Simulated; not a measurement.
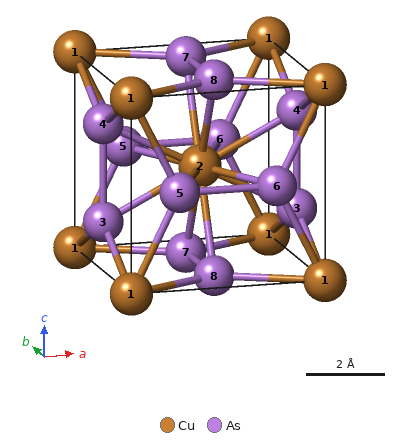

Figure 1. The structure (ball-and-stick view of the cell of the calculation, seen slightly off an axis; atoms are numbered from 1 in the order of the input).

# CuAs3: single-point calculation

CuAs3 (8 atoms in the cell), computed with DFT, PBE, plane waves, PAW, no spin polarisation.

The structure was made by swapping elements on the sites of another compound; it need not be a known phase. Figures and captions count atoms from 1; the log counts them from 0 in places.

### Input
```yaml
crystal:
  lattice:
    - [5.2361569315, 0.0, 0.0]
    - [0.0, 5.2361569315, 0.0]
    - [0.0, 0.0, 5.2361569315]
  atoms:
    - { symbol: Cu, position: [0.0, 0.0, 0.0] }
    - { symbol: Cu, position: [0.5, 0.5, 0.5] }
    - { symbol: As, position: [0.0, 0.5, 0.25] }
    - { symbol: As, position: [0.0, 0.5, 0.75] }
    - { symbol: As, position: [0.25, 0.0, 0.5] }
    - { symbol: As, position: [0.75, 0.0, 0.5] }
    - { symbol: As, position: [0.5, 0.75, 0.0] }
    - { symbol: As, position: [0.5, 0.25, 0.0] }
basis:
  ecutwfc: "800 eV"
kpoints:
  mp_grid: { grid: [8, 8, 8] }
hamiltonian:
  xc: pbe
scf:
  occupations: { method: gaussian, width: 0.1 }
output:
  forces: true
  eigenvalues: true
  stress: true
```

Run on 1 thread of Arm Neoverse V2, 24 GiB of memory available, shared host.

Run as:
```bash
dft run input.yaml --threads 1 --pin off --max-ram 2560MiB --backend cpu --events-out ev --progress --plain --runs-dir out
```

### What the program printed
```
Engine: dft, aarch64-unknown-linux-gnu
Pseudopotentials: kind: paw
Pseudopotential: Cu, paw, valence charge 19, recommended cutoff 420 eV (normal), Cu.paw
Pseudopotential: As, paw, valence charge 15, recommended cutoff 420 eV (normal), As.paw
Functional definition: PBE
  parameter kappa = 0.804
  parameter beta = 0.06672455060314922
  exchange = pbe_x(kappa = kappa, mu = beta*pi^2/3)
  correlation = pbe_c(beta = beta)
Crystal: 8 atoms, lattice volume = 143.561 Å³
Basis set: ecut = 800 eV, 7249 PW (Γ), exchange–correlation on 100×100×100 points (8 copies of the dense FFT grid, shifted against one another)
Bands: 77, of which v1, the nominal top of the filled ones, is band 64 counted from 1 (63 counted from 0)
Symmetry: 48 space group operations
Space group: Pm-3n (ITA 223), of the structure as read, at distance tolerance 5.2e-5 Å
k-points: 35 of 512
Non-local potential: Cu, projectors of the file, l = 0: 3, l = 1: 2, l = 2: 3, l = 3: 1
Non-local potential: As, projectors of the file, l = 0: 2, l = 1: 2, l = 2: 3, l = 3: 1
PAW form: soft (Blöchl's): semilocal exchange-correlation on the pseudo side does not see the compensation charge
PAW one-centre angular grid: Cu, 590 points (default); XC on 64 Gauss nodes
PAW one-centre angular grid: As, 590 points (default); XC on 64 Gauss nodes
Initial density: superposition of atomic densities (neutral atoms: chi_scale 0, normalization atom), corrected by the library's trained network
Initial wavefunctions: pseudopotential atomic-orbital guess
Functional: x = pbe(κ = 0.804, μ = 0.2195149727645171), c = pbe(β = 0.06672455060314922)
SCF iter   1: F=—  HF=-42382.943546 eV  |F-HF|=—  |Δ(HF+E_count)|=         —  Δρ=3.55e-3  dr2=1.56e-2  ethr=1.77e-3  ⟨swp⟩=5.5  Hψ=8731  notcnv=0  defer=4
preconditioner: auto → Kerker (q_TF=auto, 2.677 Å⁻¹)  [metal: Δε(μ)=0.067 eV  Ē_g=8.181 eV  σ=0.100 eV  W_gap=0.33  n_scr=32 (ndim 8)  ℏωp=22.3 eV  f_vac=0.000  D(μ)=3.63/eV (n_scr^D=26)]
SCF iter   2: F=—  HF=-42382.943426 eV  |F-HF|=—  |Δ(HF+E_count)|=   1.20e-4  Δρ=1.24e-3  dr2=2.74e-3  ethr=1.22e-5  ⟨swp⟩=2.0  Hψ=3675  notcnv=0  defer=13
SCF iter   3: F=—  HF=-42382.942962 eV  |F-HF|=—  |Δ(HF+E_count)|=   4.63e-4  Δρ=8.89e-4  dr2=1.25e-3  ethr=2.14e-6  ⟨swp⟩=2.0  Hψ=3008  notcnv=0  defer=13
SCF iter   4: F=—  HF=-42382.942814 eV  |F-HF|=—  |Δ(HF+E_count)|=   1.48e-4  Δρ=1.91e-4  dr2=4.09e-5  ethr=9.75e-7  ⟨swp⟩=2.0  Hψ=2912  notcnv=0  defer=13
SCF iter   5: F=—  HF=-42382.942722 eV  |F-HF|=—  |Δ(HF+E_count)|=   9.23e-5  Δρ=6.56e-5  dr2=6.63e-6  ethr=3.19e-8  ⟨swp⟩=2.0  Hψ=4759  notcnv=0  defer=13
SCF iter   6: F=—  HF=-42382.942722 eV  |F-HF|=—  |Δ(HF+E_count)|=   5.30e-7  Δρ=1.35e-5  dr2=2.07e-7  ethr=5.18e-9  ⟨swp⟩=2.1  Hψ=4281  notcnv=0  defer=13
SCF iter   7: F=-42382.942721 eV  HF=-42382.942721 eV  |F-HF|=3.17e-9  |Δ(HF+E_count)|=   8.47e-8  Δρ=9.27e-6  dr2=6.30e-8  ethr=7.81e-11  ⟨swp⟩=8.1  Hψ=11617  notcnv=0
SCF 1 converged in 7 iterations: F = -42382.942721 eV  dr2 = 6.30e-8
  greatest PAW one-centre occupation: 1.000 electrons in one spin orbital (limit 2), on the Cu atom at site 1 (counted from 0), in its partial waves of l = 0
```

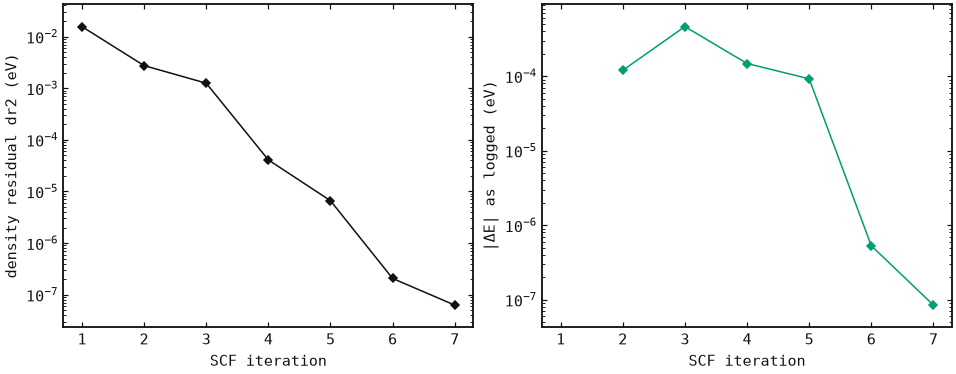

Figure 2. Convergence of the self-consistent field: density residual dr2 and size of the energy change against the SCF iteration. The residual falls at every step.

```
SCF converged after 7 iterations
Free energy (F): -42382.942721 eV
Harris-Foulkes:  -42382.942721 eV  (|F-HF|=3.17e-9)
Internal energy: -42382.924161 eV  (E = F + TS)
E sigma→0 (E₀):  -42382.933441 eV
Entropy (-TS):   -0.018560 eV (-2.320 meV/atom)
Fermi energy:    12.712585 eV
--- Per-component energies (eV) ---
  E_band       = -2090.902950
  E_kinetic    = 1209.369043
  E_local      = -18241.167375  (includes V_loc(G=0)·N_el)
  E_nonlocal   = -3228.037294
  E_hartree    = 9200.505818
  E_xc         = -650.941952
  E_vxc        = -701.482631  (∫ρ·V_xc dr)
  E_paw        = -14346.069079  (= ΣΔE_a)
  E_vpaw       = 469.409611  (= ΣTr[D̂ρ^β])
  E_aug_tail   = 0.000144  (compensation charges beyond the density's cutoff)
  E_ewald      = -16326.583466
  E_smearing   = -0.018560  (= −TS)
  E_closure    = 0.000000  (closes the sum)
  Σ components = -42382.942721   (vs F -42382.942721, Δ=0.00e0)
--- Forces (eV/Å), atoms counted from 1 ---
  atom   1  Cu     0.00000000     0.00000000     0.00000000
  atom   2  Cu     0.00000000    -0.00000000    -0.00000000
  atom   3  As     0.00000000     0.00000000    -0.00000000
  atom   4  As     0.00000000     0.00000000     0.00000000
  atom   5  As     0.00000000     0.00000000     0.00000000
  atom   6  As     0.00000000    -0.00000000     0.00000000
  atom   7  As    -0.00000000    -0.00000000     0.00000000
  atom   8  As     0.00000000     0.00000000     0.00000000
  max |Σ_I F_I| component: 3.61e-20 eV/Å
--- Stress (GPa, compression-positive) ---
       -0.009737       0.000000       0.000000
        0.000000      -0.009737       0.000000
        0.000000       0.000000      -0.009737
  P = ⅓ Tr σ = -0.0097 GPa (-0.097 kbar)
--- Band table (eV; the first three rows and the last of 35) ---
  k-point 0: bands = ["-99.8392", "-99.8392", "-57.2305", "-57.2305", "-57.2305", "-57.2304", "-57.2304", "-57.2304", "-23.6072", "-23.6042", "-23.6042", "-23.5621", "-23.5621", "-23.5621", "-23.5503", "-23.5503", "-23.5503", "-23.5484", "-23.5416", "-23.5416", "-23.5406", "-23.5406", "-23.5406", "-23.5384", "-23.5342", "-23.5342", "-23.5342", "-23.5286", "-23.5286", "-23.5133", "-23.5133", "-23.5133", "-23.5131", "-23.5131", "-23.5131", "-23.4765", "-23.4765", "-23.4765", "-1.9661", "1.0238", "1.0238", "3.5726", "3.5726", "3.5726", "7.1008", "7.1349", "7.1349", "8.0607", "8.0607", "8.0607", "9.1478", "9.1478", "9.1478", "9.8342", "9.8342", "9.8342", "10.2041", "10.2041", "10.4133", "10.4133", "11.7844", "11.7844", "11.7844", "12.3262", "12.3262", "12.3262", "13.7518", "14.4881", "14.5899", "14.5899", "14.5899", "17.7368", "17.7368", "17.7368", "19.0360", "19.0360", "19.0360"]
  k-point 1: bands = ["-99.8392", "-99.8392", "-57.2305", "-57.2305", "-57.2305", "-57.2304", "-57.2304", "-57.2304", "-23.6065", "-23.6043", "-23.6000", "-23.5619", "-23.5613", "-23.5613", "-23.5512", "-23.5497", "-23.5497", "-23.5480", "-23.5414", "-23.5412", "-23.5407", "-23.5407", "-23.5406", "-23.5382", "-23.5343", "-23.5340", "-23.5340", "-23.5290", "-23.5288", "-23.5148", "-23.5148", "-23.5133", "-23.5133", "-23.5132", "-23.5131", "-23.4814", "-23.4764", "-23.4764", "-1.8921", "0.8240", "1.0947", "3.4412", "3.5991", "3.5991", "6.7328", "7.1283", "7.4667", "7.8660", "7.8660", "8.6921", "9.1797", "9.3445", "9.3445", "9.8150", "9.8512", "9.8512", "10.0935", "10.2318", "10.3012", "10.4264", "11.3382", "11.3382", "11.6243", "12.3643", "12.9359", "12.9359", "14.2353", "14.2353", "14.2389", "14.3393", "14.3939", "18.0182", "18.2194", "18.2194", "18.2481", "19.0975", "19.0975"]
  k-point 2: bands = ["-99.8392", "-99.8392", "-57.2305", "-57.2304", "-57.2304", "-57.2304", "-57.2304", "-57.2304", "-23.6060", "-23.6045", "-23.5863", "-23.5611", "-23.5594", "-23.5594", "-23.5531", "-23.5478", "-23.5478", "-23.5467", "-23.5411", "-23.5409", "-23.5406", "-23.5406", "-23.5406", "-23.5376", "-23.5347", "-23.5336", "-23.5336", "-23.5298", "-23.5294", "-23.5191", "-23.5191", "-23.5134", "-23.5134", "-23.5130", "-23.5129", "-23.4953", "-23.4763", "-23.4763", "-1.6722", "0.3327", "1.3044", "3.0864", "3.6665", "3.6665", "6.4102", "7.0737", "7.5110", "7.5110", "8.3285", "9.2686", "9.5444", "9.6789", "9.7224", "9.7224", "9.7571", "9.9034", "9.9034", "10.2509", "10.4108", "10.5495", "10.8779", "10.8779", "11.4886", "12.4835", "13.4548", "13.4548", "13.8863", "13.9283", "13.9283", "13.9434", "15.3985", "16.2446", "18.7760", "19.2064", "19.2064", "19.3028", "19.3028"]
  k-point 34: bands = ["-99.8392", "-99.8392", "-57.2304", "-57.2304", "-57.2304", "-57.2304", "-57.2304", "-57.2304", "-23.5457", "-23.5457", "-23.5457", "-23.5457", "-23.5457", "-23.5457", "-23.5423", "-23.5423", "-23.5423", "-23.5423", "-23.5423", "-23.5423", "-23.5367", "-23.5367", "-23.5367", "-23.5367", "-23.5328", "-23.5328", "-23.5328", "-23.5328", "-23.5328", "-23.5328", "-23.5304", "-23.5304", "-23.5302", "-23.5302", "-23.5302", "-23.5302", "-23.5302", "-23.5302", "1.0752", "1.0752", "1.0752", "1.0752", "1.0752", "1.0752", "6.1356", "6.1356", "9.6131", "9.6131", "9.6131", "9.6131", "9.8969", "9.8969", "9.8969", "9.8969", "9.8969", "9.8969", "11.4980", "11.4980", "11.4980", "11.4980", "11.4980", "11.4980", "13.3296", "13.3296", "13.3296", "13.3296", "13.3296", "13.3296", "14.0913", "14.0913", "14.0913", "14.0913", "17.3827", "17.3827", "18.0060", "18.0060", "18.0060"]
```

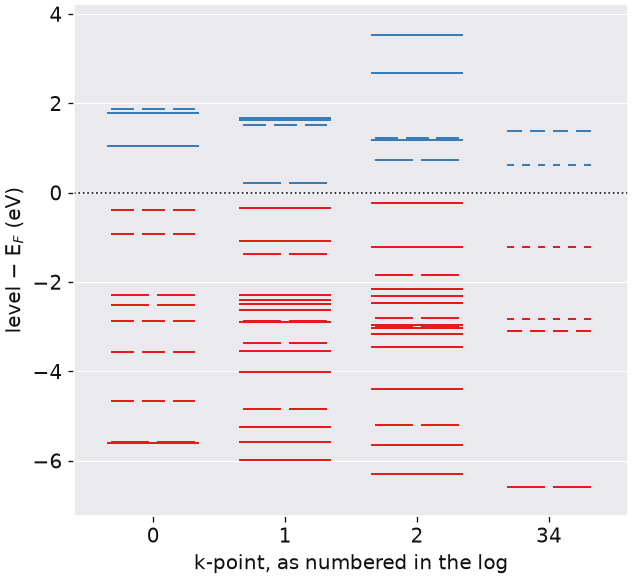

Figure 3. Kohn–Sham levels near the Fermi level (dotted) at the few k-points that the log prints; levels within 0.02 eV of each other stand side by side. The system is metallic on the full mesh.

### Key numbers

| quantity | value |
| --- | --- |
| outcome | converged |
| space group (tolerance 0.01 Å) | Pm-3n (223) |
| electrons treated | 128 |
| free energy | −42382.9427 eV |
| Fermi energy | 12.713 eV |
| gap on the k-point mesh | none (metallic) |
| pressure | −0.01 GPa |
| largest force (length of the vector) | under 0.001 eV/Å |
| wall time | 44 s |
| peak memory | 0.95 GiB |

### Notes

Settings chosen away from the usual ones: basis.ecutwfc set to 800 eV (from 420).
